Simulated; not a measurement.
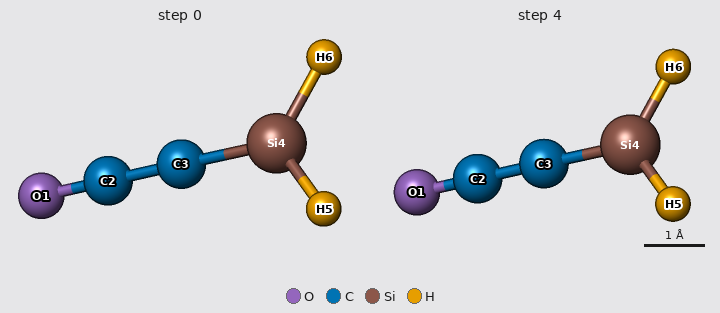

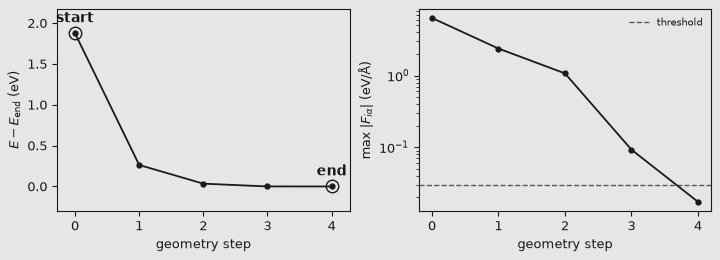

First and last geometry of a relaxation of C2H2OSi, with the history of the run. The picture is a ball-and-stick view, seen at a tilt.



Computed with an electronic-structure code, RKS PBE-D4/def2-SVP.

Input
```yaml
crystal:
  periodic: [false, false, false]
  atoms:
    - {symbol: O, position_ang: [1.829517, -2.678324, 0.463789]}
    - {symbol: C, position_ang: [1.100853, -1.612515, 0.281661]}
    - {symbol: C, position_ang: [0.301053, -0.443417, 0.083166]}
    - {symbol: Si, position_ang: [-0.733881, 1.074666, -0.186900]}
    - {symbol: H, position_ang: [-0.818108, 1.892037, -1.625877]}
    - {symbol: H, position_ang: [-1.679434, 1.767554, 0.984160]}
basis:
  gaussian: {orbitals: def2-SVP}
hamiltonian: {xc: pbe, dispersion: d4}
relax: {f_tol: 0.03, max_steps: 250}
```

Launched with:
```bash
dft run in.yaml --threads 2 --pin off --events-out ev --progress --plain --max-ram 4352MiB
```

> Read the history and describe the run.

It converged. Over 4 geometry steps the energy falls by 1.876 eV. Largest force component: 6.4 eV/Å at the start, 0.017 eV/Å at the end. The largest move after the best rigid fit is that of O1, 0.31 Å. By element the largest moves are O 0.31 Å, H 0.25 Å, C 0.19 Å, Si 0.12 Å. Some distances before and after: C3–Si4 1.857 → 1.685 Å, Si4–H5 1.657 → 1.499 Å, C2–C3 1.430 → 1.295 Å, O1–C2 1.304 → 1.184 Å.

Time and hardware: the run behind this (6 atoms in its input) needed 5.5 s of wall time on 2 threads of Arm Neoverse V1. The host was shared with other jobs. The program was a development build.
